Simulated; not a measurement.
# puckered GeS bilayer, AA: dipole of the cell against applied field, fitted and tested on a withheld row

System: puckered GeS bilayer, AA, 4 Ge and 4 S in the cell. Cell as run: a = 4.245, b = 3.706, c = 26.250 Å, angles 90.0, 90.0, 90.0°, 8 atoms. From the study “Puckered GeS bilayer (AA) in a perpendicular field”.

Method: plane-wave DFT, PBE-D3(BJ), built-in PAW; response to a field along the normal, atoms held. The program's warnings: dispersion switch in reach and xc potential rough in thin density. Semilocal functionals give gaps that are too small, and excitons are not included. The field series itself is without spin-orbit coupling.

Results; the value marked ? is withheld:

```tsv
applied field (V/Å)	dipole of the cell (e·Å)
-0.2	-0.1733
-0.1	-0.0866
0	0.0000
0.1	0.0866
0.2	?
0.35	0.3034
```

**Question.** What dipole of the cell should the row at applied field = 0.2 V/Å hold? Fit a suitable law to the other rows.

**Law.** In a weak field the induced dipole is proportional to the field, so the points should lie on a straight line whose intercept is the permanent dipole. In symbols, p = c0 + c1 F, with dipole of the cell in e·Å.

**Fit.** Least squares on 5 rows: the means are 0.03 for F and 0.02602 for the value; the sums about the means are Sxx = 0.178 and Sxy = 0.154267. So c1 = Sxy/Sxx = 0.866669 and c0 = 0.02602 − c1 × 0.03 = 1.9944e-5.

```tsv
applied field (V/Å)	computed	fit	computed − fit
-0.2	-0.1733	-0.17331	0.00001
-0.1	-0.0866	-0.08665	0.00005
0	0.0000	0.00002	-0.00002
0.1	0.0866	0.08669	-0.00009
0.35	0.3034	0.30335	0.00005
```

The slope, 0.867 e Å²/V, is the response of the cell; times 14.40 eV Å it is a polarisability volume α of 12.5 Å³. Over the cell's area of 15.73 Å², 4πα/A = 9.97 Å, which in a slab model is d (1 − 1/ε).

**Prediction.** At applied field = 0.2 V/Å the law predicts 0.17335 e·Å. The computed value is 0.1733 e·Å, within one unit of its last digit of the prediction. The row lies between fitted rows, so this is an interpolation. The miss is of the size of the rounding of the printed values.

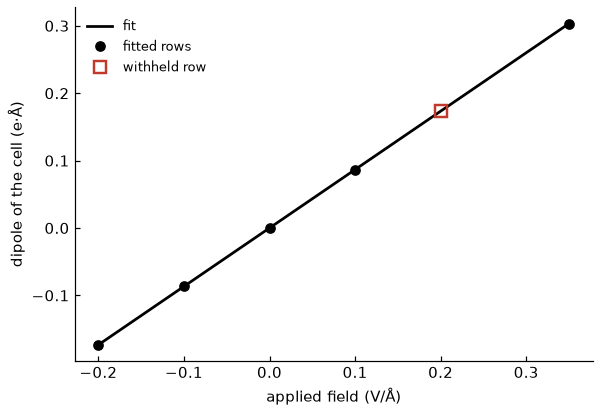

The rows, the fitted law and the withheld row.

Measured cost of this study's runs, whether or not they are used above (PBE-D3(BJ), GeS, 8 atoms, k-mesh 10×12×1, cutoff 420 eV), all on 4 threads of Intel Xeon Platinum 8488C (Sapphire Rapids), shared host:

| run | runs | wall time |
| --- | --- | --- |
| SCF, bands and DOS | 2 | 44 to 50 s each |
| SCF and bands | 4 | 30 to 31 s each |

[Logs are printed without paths, hosts, clocks, repeated set-up lines and the standing remarks that a program may print on its own settings, such as how far it seeks lower states.]

[Hosts, paths, dates, database ids (printed as entryN), source tags and the programs' standing remarks are cut or masked in the printed files.]

[Maps of the electrostatic potential energy from the program leave out the sawtooth potential of an applied field or a dipole correction, so their vacuum need not be flat; planar profiles and work functions include it.]
